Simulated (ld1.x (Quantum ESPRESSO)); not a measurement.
# Br: generating and testing a PAW potential

Aim: build the potential from the settings below, then test how well it stands in for the atom: other configurations, scattering, ghost states and the plane-wave cutoff that it needs.

The numbers are computed with ld1.x (Quantum ESPRESSO) 7.5 (PBE, scalar-relativistic, spin-unpolarised reference atom).

### Step 1. The design

The settings as typed:

```json
{"element": "bromine (Br, Z = 35)", "type": "PAW", "frozen core": "[Ne]", "valence charge": "25", "reference configuration": "3s2 3p6 3d10 4s2 4p5", "partial waves": "3s (bound): rcut 0.75, rcutus 0.95 bohr; 4s (bound): rcut 0.75, rcutus 0.95 bohr; 3p (bound): rcut 0.85, rcutus 0.90 bohr; 4p (bound): rcut 0.85, rcutus 0.90 bohr; 3d (bound): rcut 0.90, rcutus 1.00 bohr; 3d channel at -3.35 Ry: rcut 0.90, rcutus 1.00 bohr", "local potential": "all-electron potential smoothed inside 0.75 bohr (lloc = -1)", "core correction": "Bessel-smoothed model core, default radius (core density twice the valence density)", "augmentation charge": "BESSEL, radius 0.55 bohr"}
```

### Step 2. Generation

Input file Br.in:

```
 &input
   title='Br', zed=35., rel=1, dft='PBE', iswitch=3,
   config='[Ar] 3d10 4s2 4p5',
   nld=3, rlderiv=1.10, eminld=-19.0, emaxld=5.0, deld=0.04
 /
 &inputp
   pseudotype=3, lpaw=.true., tm=.true., lloc=-1, rcloc=0.75,
   nlcc=.true., new_core_ps=.true.,
   which_augfun='BESSEL', rmatch_augfun=0.55,
   file_pseudopw='Br.UPF', file_wfcaegen='ae.wfc', file_wfcncgen='nc.wfc', file_beta='beta', file_chi='chi', file_wfcusgen='us.wfc'
 /
6
3S  1  0   2.00   0.00  0.75  0.95  0.0
4S  2  0   2.00   0.00  0.75  0.95  0.0
3P  2  1   6.00   0.00  0.85  0.90  0.0
4P  3  1   5.00   0.00  0.85  0.90  0.0
3D  3  2  10.00   0.00  0.90  1.00  0.0
3D  3  2   0.00  -3.35  0.90  1.00  0.0
 &test
   configts(1)='3s2 3p6 3d10 4s2 4p5'
 /
```

On the command line:

```console
ld1.x < Br.in > Br.out
```

The output, Br.out (without the banner and most projector matrices):

```text
     Program LD1 v.7.5
     --------------------------- All-electron run ----------------------------

     Br
     scalar relativistic calculation

     atomic number is 35.00
     dft =PBE   lsd =0 sic =0 latt =0  beta=0.20 tr2=1.0E-14
     Exchange-correlation= PBE
                           (   1   4   3   4   0   0   0)
     mesh =1213 r(mesh) =  98.95369 a.u. xmin = -7.00 dx = 0.01250
     1 Ry =  13.60569312 eV, c = 137.03599908

     n l     nl                  e(Ry)          e(Ha)          e(eV)
     1 0     1S 1( 2.00)      -978.8645      -489.4322    -13318.1300
     2 0     2S 1( 2.00)      -127.3806       -63.6903     -1733.1013
     2 1     2P 1( 6.00)      -112.3470       -56.1735     -1528.5587
     3 0     3S 1( 2.00)       -17.4982        -8.7491      -238.0753
     3 1     3P 1( 6.00)       -12.7514        -6.3757      -173.4923
     3 2     3D 1(10.00)        -4.9037        -2.4519       -66.7184
     4 0     4S 1( 2.00)        -1.4798        -0.7399       -20.1342
     4 1     4P 1( 5.00)        -0.5777        -0.2888        -7.8596

     final scf error:  9.2E-15 reached in  38 iterations

     Etot =   -5212.829535 Ry,   -2606.414768 Ha,  -70924.158959 eV

     Ekin =    5325.613312 Ry,    2662.806656 Ha,   72458.660419 eV
     Encl =  -12569.667307 Ry,   -6284.833654 Ha, -171019.036043 eV
     Eh   =    2215.406330 Ry,    1107.703165 Ha,   30142.138670 eV
     Exc  =    -184.181870 Ry,     -92.090935 Ha,   -2505.922004 eV

     normalization and overlap integrals

     s(1S/1S) =  1.000000  <r> =   0.0427  <r2> =    0.0025  r(max) =   0.0279
     s(2S/2S) =  1.000000  <r> =   0.1895  <r2> =    0.0424  r(max) =   0.1584
     s(2P/2P) =  1.000000  <r> =   0.1654  <r2> =    0.0335  r(max) =   0.1280
     s(3S/3S) =  1.000000  <r> =   0.5514  <r2> =    0.3498  r(max) =   0.4817
     s(3P/3P) =  1.000000  <r> =   0.5641  <r2> =    0.3728  r(max) =   0.4817
     s(3D/3D) =  1.000000  <r> =   0.5904  <r2> =    0.4326  r(max) =   0.4305
     s(4S/4S) =  1.000000  <r> =   1.6749  <r2> =    3.2214  r(max) =   1.4115
     s(4P/4P) =  1.000000  <r> =   2.1055  <r2> =    5.2358  r(max) =   1.6606

     ------------------------ End of All-electron run ------------------------

     --------------------- Generating PAW atomic setup --------------------

      Generating local potential from pseudized AE potential:
      Matching radius rcloc =   0.7500

      Local pseudo, rcloc= 0.756 Estimated cut-off energy=    42.82 Ry

      Computing core charge for nlcc:

       r > 0.25 : true rho core
      Core charge pseudized with two Bessel functions
      Integrated core pseudo-charge :   8.02
      Wfc-us  3S rcutus= 0.946  Estimated cut-off energy=    61.42 Ry
      Wfc-us  4S rcutus= 0.946  Estimated cut-off energy=   126.53 Ry
      Wfc-us  3P rcutus= 0.900  Estimated cut-off energy=   104.07 Ry
      Wfc-us  4P rcutus= 0.900  Estimated cut-off energy=   194.54 Ry
      Wfc-us  3D rcutus= 0.995  Estimated cut-off energy=   120.27 Ry
      Wfc-us  3D rcutus= 0.995  Estimated cut-off energy=   149.72 Ry

     Required augmentation: BESSEL   radius:    0.550000
     Suggested rho cutoff for augmentation: 324.96 Ry

     Estimated PAW energy = -947.422635 Ryd

     The PAW screened D coefficients
    18.95844    14.24056     0.00000     0.00000     0.00000     0.00000
    14.24056     7.85631     0.00000     0.00000     0.00000     0.00000
     0.00000     0.00000    -2.61355     1.74108     0.00000     0.00000
     0.00000     0.00000     1.74108     0.26894     0.00000     0.00000
     0.00000     0.00000     0.00000     0.00000    -5.36464    -2.79746
     0.00000     0.00000     0.00000     0.00000    -2.79746    -1.46603

     The PAW descreened D coefficients (US)
     5.66109    -2.77329     0.00000     0.00000     0.00000     0.00000
    -2.77329    -4.36614     0.00000     0.00000     0.00000     0.00000
     0.00000     0.00000     9.69677    -3.26662     0.00000     0.00000
     0.00000     0.00000    -3.26662    -4.71089     0.00000     0.00000
     0.00000     0.00000     0.00000     0.00000    27.90789    15.78057
     0.00000     0.00000     0.00000     0.00000    15.78057     8.93504

     ------------------- End of pseudopotential generation -------------------

     [... the all-electron block is printed once more ...]


     Computing logarithmic derivative in   1.10619
     Computing logarithmic derivative in   1.10619
     Computing the partial wave expansion
     R is outside the sphere for l=    0 j= 0.00
     R is outside the sphere for l=    0 j= 0.00
     R is outside the sphere for l=    1 j= 0.00
     R is outside the sphere for l=    1 j= 0.00
     R is outside the sphere for l=    2 j= 0.00
     R is outside the sphere for l=    2 j= 0.00

     ---------------------- Testing the pseudopotential ----------------------

     Br
     scalar relativistic calculation

     atomic number is 35.00   valence charge is 25.00
     dft = SLA  PW   PBX  PBC   lsd =0 sic =0 latt =0  beta=0.20 tr2=1.0E-14
     mesh =1213 r(mesh) =  98.95369 xmin = -7.00 dx = 0.01250

     n l     nl             e AE (Ry)        e PS (Ry)    De AE-PS (Ry)
     1 0     3S   1( 2.00)      -17.49821      -17.49775       -0.00047
     2 1     3P   1( 6.00)      -12.75145      -12.75099       -0.00046
     3 2     3D   1(10.00)       -4.90371       -4.90322       -0.00049
     2 0     4S   1( 2.00)       -1.47984       -1.47978       -0.00005
     3 1     4P   1( 5.00)       -0.57767       -0.57762       -0.00005

     eps = 6.4E-16  iter = 18

     Etot =   -5212.829535 Ry,   -2606.414768 Ha,  -70924.158959 eV
     Etotps =  -947.422408 Ry,    -473.711204 Ha,  -12890.338537 eV

     Ekin =     909.167575 Ry,     454.583787 Ha,   12369.855021 eV
     Encl =   -2358.011592 Ry,   -1179.005796 Ha,  -32082.382103 eV
     Ehrt =     685.604267 Ry,     342.802133 Ha,    9328.121259 eV
     Ecxc =    -184.182657 Ry,     -92.091329 Ha,   -2505.932714 eV
     (Ecc =     -62.392571 Ry,     -31.196286 Ha,    -848.894176 eV)

     ---------------------- End of pseudopotential test ----------------------
```

Wall time 1.9 s (1 thread of Neoverse-V1, shared host). This counts the later configuration tests of the new file too.

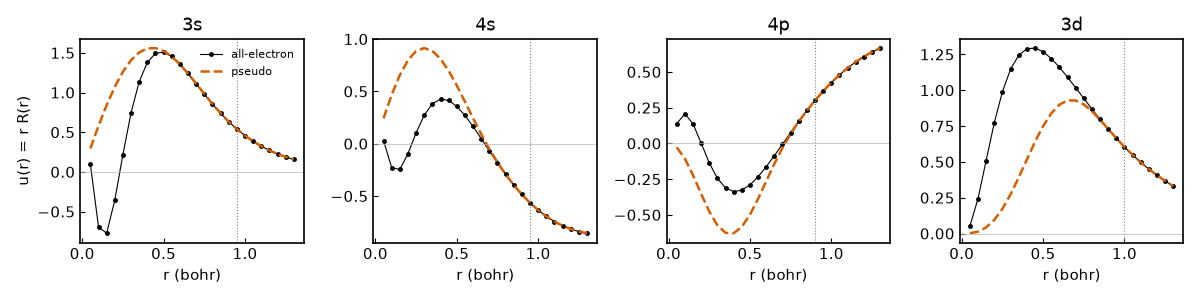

Bound waves of the atom and their pseudo partners (3s, 4s, 4p, 3d), with the matching radii dotted. The curves join 26 sampled radii, too few to resolve the innermost nodes.

### Step 3. Testing the new file in other configurations

Input file Br.test.in:

```
 &input
   title='Br', zed=35., rel=1, dft='PBE', iswitch=2,
   config='[Ar] 3d10 4s2 4p5'
 /
 &test
   file_pseudo='Br.UPF', nconf=8,
   configts(1)='3s2 3p6 3d10 4s2 4p5',
   configts(2)='3s2 3p6 3d10 4s2 4p4',
   configts(3)='3s2 3p6 3d10 4s2 4p3',
   configts(4)='3s2 3p6 3d10 4s2 4p2',
   configts(5)='3s1 3p6 3d10 4s2 4p5',
   configts(6)='3s2 3p5 3d10 4s2 4p5',
   configts(7)='3s2 3p6 3d9 4s2 4p6',
   configts(8)='3s2 3p6 3d10 4s2 4p4.5'
 /
```

On the command line:

```console
ld1.x < Br.test.in > Br.test.out
```

Br.test.out, the pseudopotential blocks:

```text
     ---------------------- Testing the pseudopotential ----------------------

     Br
     scalar relativistic calculation

     atomic number is 35.00   valence charge is 25.00
     dft =SLA  PW   PBX  PBC   lsd =0 sic =0 latt =0  beta=0.20 tr2=1.0E-14
     mesh =1213 r(mesh) =  98.95369 xmin = -7.00 dx = 0.01250

     n l     nl             e AE (Ry)        e PS (Ry)    De AE-PS (Ry)
     1 0     3S   1( 2.00)      -17.49821      -17.49775       -0.00047
     2 1     3P   1( 6.00)      -12.75145      -12.75099       -0.00046
     3 2     3D   1(10.00)       -4.90371       -4.90322       -0.00049
     2 0     4S   1( 2.00)       -1.47984       -1.47978       -0.00005
     3 1     4P   1( 5.00)       -0.57767       -0.57762       -0.00005

     eps = 6.6E-16  iter = 18

     Etot =   -5212.829535 Ry,   -2606.414768 Ha,  -70924.158959 eV
     Etotps =  -947.422408 Ry,    -473.711204 Ha,  -12890.338537 eV

     Ekin =     909.167575 Ry,     454.583787 Ha,   12369.855021 eV
     Encl =   -2358.011592 Ry,   -1179.005796 Ha,  -32082.382103 eV
     Ehrt =     685.604267 Ry,     342.802133 Ha,    9328.121259 eV
     Ecxc =    -184.182657 Ry,     -92.091329 Ha,   -2505.932714 eV
     (Ecc =     -62.392571 Ry,     -31.196286 Ha,    -848.894176 eV)

     ---------------------- End of pseudopotential test ----------------------

     ---------------------- Testing the pseudopotential ----------------------

     Br
     [...]
     n l     nl             e AE (Ry)        e PS (Ry)    De AE-PS (Ry)
     1 0     3S   1( 2.00)      -18.32257      -18.31993       -0.00264
     2 1     3P   1( 6.00)      -13.57565      -13.57338       -0.00227
     3 2     3D   1(10.00)       -5.72681       -5.72547       -0.00133
     2 0     4S   1( 2.00)       -2.23398       -2.23379       -0.00020
     3 1     4P   1( 4.00)       -1.28406       -1.28380       -0.00026

     eps = 9.0E-15  iter = 18

     Etot =   -5211.906836 Ry,   -2605.953418 Ha,  -70911.604995 eV
     Etotps =  -946.499676 Ry,    -473.249838 Ha,  -12877.784137 eV
     dEtot_ae =       0.922699 Ry
     dEtot_ps =       0.922731 Ry,   Delta E=      -0.000032 Ry

     [...]
     ---------------------- End of pseudopotential test ----------------------

     ---------------------- Testing the pseudopotential ----------------------

     Br
     [...]
     n l     nl             e AE (Ry)        e PS (Ry)    De AE-PS (Ry)
     1 0     3S   1( 2.00)      -19.27105      -19.26494       -0.00612  !
     2 1     3P   1( 6.00)      -14.52376      -14.51867       -0.00509  !
     3 2     3D   1(10.00)       -6.67274       -6.67042       -0.00232
     2 0     4S   1( 2.00)       -3.07502       -3.07450       -0.00053
     3 1     4P   1( 3.00)       -2.07453       -2.07378       -0.00075

     eps = 5.7E-15  iter = 16

     Etot =   -5210.233974 Ry,   -2605.116987 Ha,  -70888.844544 eV
     Etotps =  -944.826995 Ry,    -472.413497 Ha,  -12855.026146 eV
     dEtot_ae =       2.595562 Ry
     dEtot_ps =       2.595413 Ry,   Delta E=       0.000149 Ry

     [...]
     ---------------------- End of pseudopotential test ----------------------

     ---------------------- Testing the pseudopotential ----------------------

     Br
     [...]
     n l     nl             e AE (Ry)        e PS (Ry)    De AE-PS (Ry)
     1 0     3S   1( 2.00)      -20.32406      -20.31321       -0.01085  !
     2 1     3P   1( 6.00)      -15.57613      -15.56730       -0.00883  !
     3 2     3D   1(10.00)       -7.72172       -7.71853       -0.00319
     2 0     4S   1( 2.00)       -3.98388       -3.98274       -0.00114
     3 1     4P   1( 2.00)       -2.93163       -2.92996       -0.00167

     eps = 5.1E-15  iter = 18

     Etot =   -5207.736308 Ry,   -2603.868154 Ha,  -70854.862071 eV
     Etotps =  -942.330068 Ry,    -471.165034 Ha,  -12821.053721 eV
     dEtot_ae =       5.093227 Ry
     dEtot_ps =       5.092340 Ry,   Delta E=       0.000887 Ry

     [...]
     ---------------------- End of pseudopotential test ----------------------
```

4 tests gave no usable energy difference (3s1 3p6 3d10 4s2 4p5; 3s2 3p5 3d10 4s2 4p5; 3s2 3p6 3d9 4s2 4p6; 3s2 3p6 3d10 4s2 4p4.5); the test run stopped with "negative rho".

Energies count from the reference configuration 3s2 3p6 3d10 4s2 4p5; the error is all-electron less pseudo.

| valence configuration | charge | ΔE all-electron (eV) | error AE − PS (meV) |
| --- | --- | --- | --- |
| 3s2 3p6 3d10 4s2 4p4 | +1 | 12.554 | -0.4 |
| 3s2 3p6 3d10 4s2 4p3 | +2 | 35.314 | +2.0 |
| 3s2 3p6 3d10 4s2 4p2 | +3 | 69.297 | +12 |

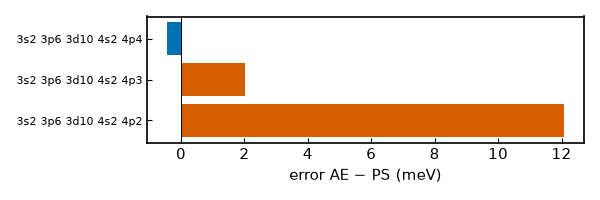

Error of the potential in each test configuration.

### Step 4. Does it scatter like the atom?

Taken from the files of the generation run. The phase is arctan(r·u′/u) with u = r·R, unwrapped, with energies in Ry. A pole is an energy at which the radial function vanishes at the test radius. The pseudo phase is shifted by a multiple of π to meet the all-electron one at the reference energy. Levels narrower than the energy grid can be missing from the poles. Left out: p, where the overlap operator is not positive , so their phases aren't trusted. The last column is the largest difference on the grid between −1 and +1 Ry.

| channel | radius (bohr) | reference (Ry) | poles AE | poles PS | window around the reference with phases within 0.05 rad (Ry) | largest difference near zero (rad) |
| --- | --- | --- | --- | --- | --- | --- |
| s | 1.11 | -1.48 | -16.73 | -16.73 | the whole range | 0.000 |
| d | 1.11 | -4.90 | -3.63 | -3.63 | the whole range | 0.000 |

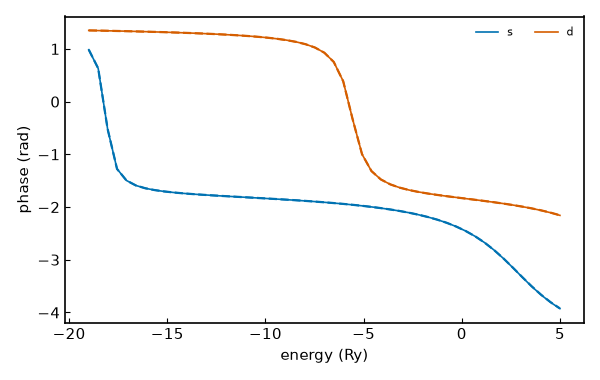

All-electron (solid) and pseudo (dashed) phases against energy.

### Step 5. Cutoff and ghost test in a Bessel basis

This step uses the generator's waves and projectors in a separate script. Basis: spherical Bessel functions vanishing at 20 bohr, q² up to the cutoff; potential fixed at the reference.

No cutoffs are read. The overlap operator is not positive in p (lowest eigenvalue -1.343), so the test is not defined there. The ghost test is not conclusive.

### Step 6. Results

```
                                                quantity                                                 value
                                                 cutoffs                                        not determined
                                            bound ghosts                                        not determined
                            largest test error (AE − PS)  +12 meV, for 3s2 3p6 3d10 4s2 4p2 (4 tests unsolved)
largest phase difference near zero energy, channels read                                             0.000 rad
         lowest eigenvalue of the overlap (Bessel basis)                                            -1.343 (p)
```

What this shows: The overlap operator is not positive definite in p, so a plane-wave run would break down once the basis is large enough. The worst unpolarised test, 3s2 3p6 3d10 4s2 4p2, is off by 12 meV on 69.3 eV; by total energies transferability rates as good where solved. The test run broke off, so later configurations gave nothing; the verdict rests on few tests. No cutoffs are read. Ghosts could not be judged. Near zero energy the phases of the channels with partial waves that could be evaluated agree within 0.001 rad. All of this concerns the isolated atom, not yet a solid.
